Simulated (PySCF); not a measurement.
Cu(PH3)(OMe) (CH₆CuOP).

Level of theory: HF/def2-TZVP (PySCF), at a geometry from GFN2-xTB. This is a single-reference result, which may miss multireference character in this system. No frequency check shows the geometry to be a minimum. GFN2-xTB bond lengths at metals and heavier atoms can be off by up to 0.1 Å and shapes distorted, which carries into these values. Without diffuse functions Rydberg states are missing, so the states' numbers hold for this basis only.

Cartesian coordinates (Å):

```
Cu1     -0.0112   -0.1703    0.0011
P2       2.1087    0.1714   -0.0004
H3       2.6889    1.0148   -0.9288
H4       3.0200   -0.8524   -0.1705
H5       2.7477    0.7315    1.0899
O6      -1.7382   -0.4441   -0.0022
C7      -2.7711    0.4738   -0.0002
H8      -2.7621    1.1109    0.9000
H9      -3.7269   -0.0680   -0.0196
H10     -2.7423    1.1397   -0.8789
```

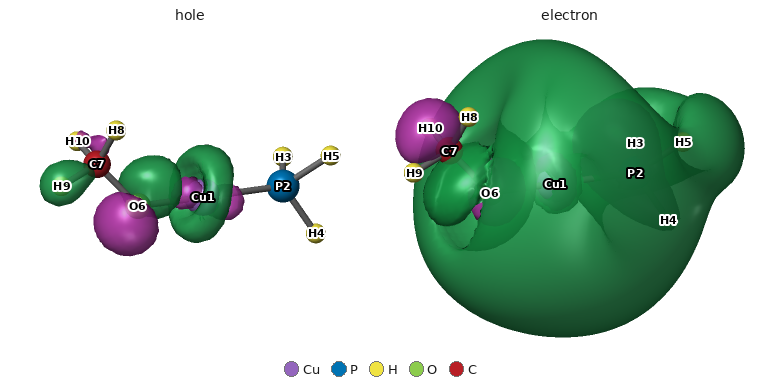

Leading natural transition orbital pair of S₂ (CIS singlet states); the surfaces enclose about 78 % of each orbital's density.

**Give its energy and the atoms that hole and electron lie on.**

6.24 eV (199 nm), f = 0.006, mixed metal–ligand; the leading pair carries 93 %; hole on Cu1 (46 %), O6 (38 %) and C7 (7 %), electron on Cu1 (57 %), P2 (20 %) and O6 (8 %); their centroids lie 1.3 Å apart; S₁ lies within 0.1 eV of it. In canonical orbitals it is mainly HOMO−1 → LUMO (62 %). The HOMO–LUMO gap is 11.19 eV.

Cost of the run: 6.5 min on 1 thread of Intel(R) Xeon(R) Processor @ 2.50GHz (Skylake/Cascade Lake), on a shared host, peak memory 0.39 GiB.
